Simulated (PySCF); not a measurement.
```xyz
9
charge 0, multiplicity 1
B     0.1304   -0.0110    0.5386
N     1.3235    0.6156    0.1728
C    -1.0017   -0.4176   -0.4648
H    -1.1860   -1.4948   -0.4095
F    -0.0421   -0.2769    1.8482
H     1.5455    0.8553   -0.7757
H     2.0305    0.8633    0.8437
H    -0.7806   -0.1643   -1.5032
H    -1.9429    0.0677   -0.1893
```

What structure does this define?

Formula CH₅BFN. The point group is Cs. Coordination: 1 B trigonal planar; 1 N trigonal planar; 1 C tetrahedral.

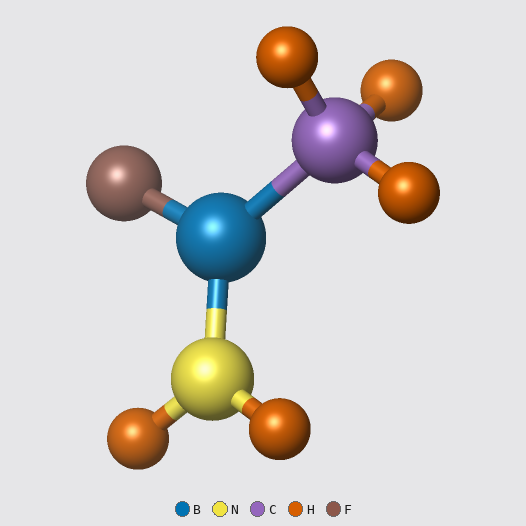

Simulated data, not a measurement (program: PySCF).

Timing: the MP2/def2-QZVPP run behind this (9 atoms in its input) took 3.7 s (wall time) on 4 threads of virtual AMD Turin. The host was shared, so the time is rough.
